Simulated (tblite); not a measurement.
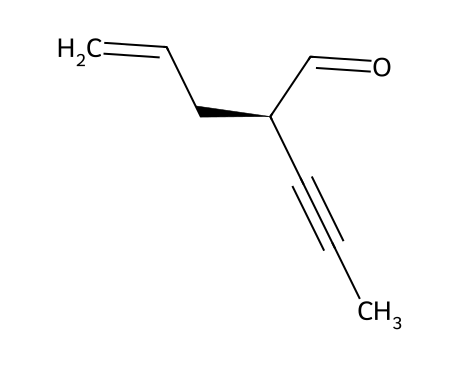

Figure made from data computed with tblite.

2D structure.

Write the SMILES.

Answer. C=CC[C@H](C#CC)C=O

What is the molecular formula?

Answer. C8H10O.

An optimisation with GFN2-xTB gave a structure of which point group?

Answer. C1.

Cost: the GFN2-xTB harmonic vibrations run behind this (19 atoms in its input) took 1 s of wall time on one thread of Arm Neoverse N1, with a peak memory of 0.18 GiB. The host was shared with other jobs.
